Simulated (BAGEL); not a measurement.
# CH6FSi2 (SMILES FC([SiH2])[SiH3]) at UHF/STO-3G (density fitting with qzvpp-jkfit)

What is the vertical doublet–quartet gap of CH6FSi2 at UHF/STO-3G (density fitting with qzvpp-jkfit)? 

Program for the calculation: BAGEL 1.2.2.

4 further runs of the same task are left out: 2 that didn't finish, 2 set aside as unsound or not needed. Runs told in other sessions of the task aren't counted.

**1. Starting point**

The species is CH6FSi2 (10 atoms), meant as a doublet with charge 0. SMILES: `FC([SiH2])[SiH3]`. Geometry: relaxed at GFN2-xTB. This is one conformer, not always the lowest.

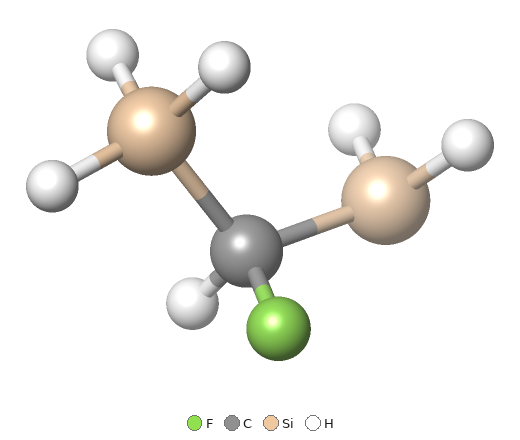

Viewed from a chosen angle; fluorine green, carbon grey, silicon light orange, hydrogen white.

**2. A single-point energy at UHF/STO-3G (density fitting with qzvpp-jkfit)**

The input, calc.json:

```json
{ "bagel" : [

{
  "title" : "molecule",
  "basis" : "sto-3g",
  "df_basis" : "qzvpp-jkfit",
  "angstrom" : true,
  "geometry" : [
    { "atom" : "F", "xyz" : [      -0.390210,      -0.620660,      -1.819520 ] },
    { "atom" : "C", "xyz" : [      -0.555140,       0.060540,      -0.602980 ] },
    { "atom" : "Si", "xyz" : [       0.395680,       1.717620,      -0.704390 ] },
    { "atom" : "Si", "xyz" : [      -0.030220,      -1.152360,       0.794500 ] },
    { "atom" : "H", "xyz" : [      -1.633240,       0.248000,      -0.533860 ] },
    { "atom" : "H", "xyz" : [       0.124820,       2.511230,       0.488710 ] },
    { "atom" : "H", "xyz" : [       1.807250,       1.511640,      -0.992910 ] },
    { "atom" : "H", "xyz" : [      -0.822820,      -2.374170,       0.685180 ] },
    { "atom" : "H", "xyz" : [      -0.288600,      -0.461450,       2.057950 ] },
    { "atom" : "H", "xyz" : [       1.392490,      -1.440380,       0.627310 ] }
  ]
},

{
  "title" : "uhf",
  "nopen" : 1
},

{
  "title" : "print",
  "file" : "orbitals.molden",
  "orbitals" : true
}

]}
```

Run with:

```bash
$ BAGEL_NUM_THREADS=1 BAGEL calc.json > calc.out
```

The log of the run:

```text
* using 1 threads per process

  ===============================================================
  ===============================================================

  *** Geometry ***

  { "atom" : "F", "xyz" : [     -0.737390,     -1.172877,     -3.438394 ] },
  { "atom" : "C", "xyz" : [     -1.049063,      0.114404,     -1.139467 ] },
  { "atom" : "Si", "xyz" : [      0.747727,      3.245831,     -1.331104 ] },
  { "atom" : "Si", "xyz" : [     -0.057108,     -2.177645,      1.501387 ] },
  { "atom" : "H", "xyz" : [     -3.086376,      0.468652,     -1.008849 ] },
  { "atom" : "H", "xyz" : [      0.235876,      4.745537,      0.923528 ] },
  { "atom" : "H", "xyz" : [      3.415208,      2.856586,     -1.876328 ] },
  { "atom" : "H", "xyz" : [     -1.554904,     -4.486531,      1.294803 ] },
  { "atom" : "H", "xyz" : [     -0.545375,     -0.872014,      3.888962 ] },
  { "atom" : "H", "xyz" : [      2.631425,     -2.721924,      1.185444 ] },

  Number of auxiliary basis functions:      516

  Since a DF basis is specified, we compute 2- and 3-index integrals:
    o Being stored without compression. Storage requirement is 0.005 GB

  Number of basis functions:       34
  Number of electrons      :       49

    * METHOD: MOLECULE                             0.21

  *** Open-shell HF ***

  === Nuclear Repulsion ===
   209.4570820504

      * DIIS with orbital gradients will be used.

  === UHF iteration (sto-3g) ===
      0       -710.00088955          0.02614896           0.05
      1       -710.07620439          0.00805272           0.05
      2       -710.08360404          0.00294057           0.05
      3       -710.08470067          0.00084292           0.05
      4       -710.08501228          0.00014531           0.05
      5       -710.08506305          0.00005019           0.05
      6       -710.08507820          0.00001590           0.05
      7       -710.08508172          0.00000552           0.05
      8       -710.08508236          0.00000218           0.05
      9       -710.08508251          0.00000049           0.05
     10       -710.08508253          0.00000028           0.05
     11       -710.08508254          0.00000016           0.05
     12       -710.08508255          0.00000007           0.05
     13       -710.08508255          0.00000002           0.05
     14       -710.08508255          0.00000001           0.05
    * SCF iteration converged.

    * S^2 (UHF) is 0.7528

    * Permanent dipole moment:
           (    0.046869,    -0.325754,    -0.296383) a.u.

    * METHOD: UHF                                  0.88

    * METHOD: PRINT                                0.00

  ===============================================================
```

Wall time 1.2 s (1 thread of Arm Neoverse V1, shared host).

**3. The quartet, same level**

The input, calc.json:

```json
{ "bagel" : [

{
  "title" : "molecule",
  "basis" : "sto-3g",
  "df_basis" : "qzvpp-jkfit",
  "angstrom" : "true",
  "geometry" : [
    { "atom" : "F", "xyz" : [   -0.390210,   -0.620660,   -1.819520 ] },
    { "atom" : "C", "xyz" : [   -0.555140,    0.060540,   -0.602980 ] },
    { "atom" : "Si", "xyz" : [    0.395680,    1.717620,   -0.704390 ] },
    { "atom" : "Si", "xyz" : [   -0.030220,   -1.152360,    0.794500 ] },
    { "atom" : "H", "xyz" : [   -1.633240,    0.248000,   -0.533860 ] },
    { "atom" : "H", "xyz" : [    0.124820,    2.511230,    0.488710 ] },
    { "atom" : "H", "xyz" : [    1.807250,    1.511640,   -0.992910 ] },
    { "atom" : "H", "xyz" : [   -0.822820,   -2.374170,    0.685180 ] },
    { "atom" : "H", "xyz" : [   -0.288600,   -0.461450,    2.057950 ] },
    { "atom" : "H", "xyz" : [    1.392490,   -1.440380,    0.627310 ] }
  ]
},
{
  "title" : "uhf",
  "nopen" : 3
},
{
  "title" : "print",
  "file" : "orbitals.molden",
  "orbitals" : "true"
}

]}
```

Run with:

```bash
$ BAGEL_NUM_THREADS=1 BAGEL calc.json > calc.out
```

The log of the run:

```text
* using 1 threads per process

  ===============================================================
  ===============================================================

  *** Geometry ***

  { "atom" : "F", "xyz" : [     -0.737390,     -1.172877,     -3.438394 ] },
  { "atom" : "C", "xyz" : [     -1.049063,      0.114404,     -1.139467 ] },
  { "atom" : "Si", "xyz" : [      0.747727,      3.245831,     -1.331104 ] },
  { "atom" : "Si", "xyz" : [     -0.057108,     -2.177645,      1.501387 ] },
  { "atom" : "H", "xyz" : [     -3.086376,      0.468652,     -1.008849 ] },
  { "atom" : "H", "xyz" : [      0.235876,      4.745537,      0.923528 ] },
  { "atom" : "H", "xyz" : [      3.415208,      2.856586,     -1.876328 ] },
  { "atom" : "H", "xyz" : [     -1.554904,     -4.486531,      1.294803 ] },
  { "atom" : "H", "xyz" : [     -0.545375,     -0.872014,      3.888962 ] },
  { "atom" : "H", "xyz" : [      2.631425,     -2.721924,      1.185444 ] },

  Number of auxiliary basis functions:      516

  Since a DF basis is specified, we compute 2- and 3-index integrals:
    o Being stored without compression. Storage requirement is 0.005 GB

  Number of basis functions:       34
  Number of electrons      :       49

    * METHOD: MOLECULE                             0.21

  *** Open-shell HF ***

  === Nuclear Repulsion ===
   209.4570820504

      * DIIS with orbital gradients will be used.

  === UHF iteration (sto-3g) ===
      0       -709.54255039          0.02360021           0.05
      1       -709.65420253          0.01147330           0.05
      2       -709.68610130          0.00600417           0.05
      3       -709.70337057          0.00550245           0.05
      4       -709.72328717          0.00408873           0.05
      5       -709.73573088          0.00189625           0.05
      6       -709.73790407          0.00058150           0.05
      7       -709.73802011          0.00032231           0.05
      8       -709.73811118          0.00010404           0.05
      9       -709.73814364          0.00006437           0.05
     10       -709.73815141          0.00002251           0.05
     11       -709.73815205          0.00001642           0.05
     12       -709.73815228          0.00001450           0.05
     13       -709.73815254          0.00001289           0.05
     14       -709.73815273          0.00001211           0.05
     15       -709.73815300          0.00001143           0.05
     16       -709.73815333          0.00001073           0.05
     17       -709.73815383          0.00000957           0.05
     18       -709.73815459          0.00000746           0.05
     19       -709.73815503          0.00000559           0.05
     20       -709.73815528          0.00000348           0.05
     21       -709.73815534          0.00000209           0.05
     22       -709.73815534          0.00000147           0.05
     23       -709.73815534          0.00000098           0.05
     24       -709.73815534          0.00000073           0.05
     25       -709.73815534          0.00000060           0.05
     26       -709.73815534          0.00000054           0.05
     27       -709.73815534          0.00000052           0.05
     28       -709.73815534          0.00000047           0.05
     29       -709.73815534          0.00000044           0.05
     30       -709.73815534          0.00000036           0.05
     31       -709.73815534          0.00000028           0.05
     32       -709.73815534          0.00000023           0.05
     33       -709.73815534          0.00000018           0.05
     34       -709.73815534          0.00000011           0.05
     35       -709.73815534          0.00000007           0.05
     36       -709.73815534          0.00000006           0.05
     37       -709.73815534          0.00000004           0.05
     38       -709.73815534          0.00000003           0.05
     39       -709.73815534          0.00000002           0.05
     40       -709.73815534          0.00000002           0.05
     41       -709.73815534          0.00000002           0.05
     42       -709.73815534          0.00000002           0.05
     43       -709.73815534          0.00000001           0.05
     44       -709.73815534          0.00000001           0.05
    * SCF iteration converged.

    * S^2 (UHF) is 3.7571

    * Permanent dipole moment:
           (    0.068672,     0.158398,     0.620876) a.u.

    * METHOD: UHF                                  2.45

    * METHOD: PRINT                                0.00

  ===============================================================
```

Run time: 2.8 s. Hardware: 1 thread of Arm Neoverse V1, shared host.

**4. Summary of results**

Level: UHF/STO-3G (density fitting with qzvpp-jkfit).

```
                                        quantity          value
                           doublet: total energy  -710.08508 Eh
                          doublet: dipole moment         1.13 D
                                   doublet: ⟨S²⟩          0.753
                           quartet: total energy  -709.73816 Eh
                          quartet: dipole moment         1.64 D
                                   quartet: ⟨S²⟩          3.757
vertical energy of the quartet above the doublet       9.440 eV
```

At this shape the quartet lies 9.44 eV (218 kcal/mol) above the doublet. In a minimal basis such a difference can be off by several eV, whatever the method.
